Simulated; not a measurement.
# The network of 62SiO₂–21B₂O₃–8Na₂O–8MgO (mol %) glass

A 62SiO₂–21B₂O₃–8Na₂O–8MgO (mol %) glass at 2.52 g/cm³. 80 atoms were melted at 3000 K with Guillot and Sator's pair potential (2007) with the boron terms of Wang and co-workers (2018) and cooled to 300 K at 50 K/ps, and the energy was minimised.

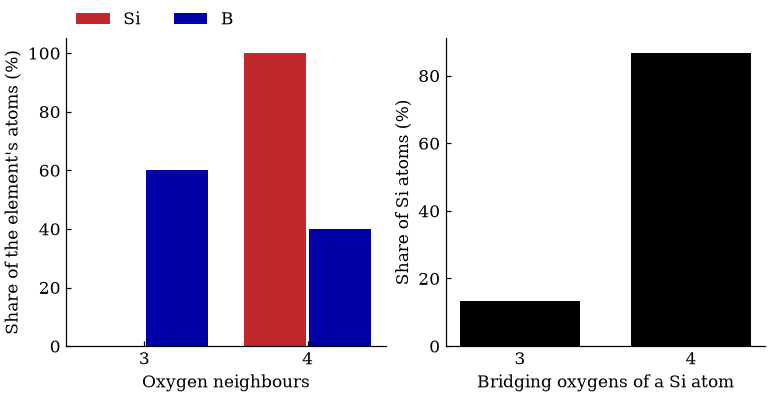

All 15 Si atoms have four oxygen neighbours. Of the 10 B atoms 6 have three oxygen neighbours and 4 have four. Bonds to Na and Mg aren't counted here. An oxygen bridges where it is bound to two or more Si or B atoms: 45 of the 49 oxygens do, 4 hang on one such atom. On average a Si atom has 3.87 bridging oxygens. Neighbouring units (each a Si or B atom with its oxygens) share one corner each, never an edge.

Unless a measurement is named, the values are calculated.

Measured cost: 10 s on 4 threads of Arm Neoverse V2, shared host (SCF, PBE, Na4Mg2Si15B10O49, 80 atoms, k-mesh 1×1×1, cutoff 420 eV).
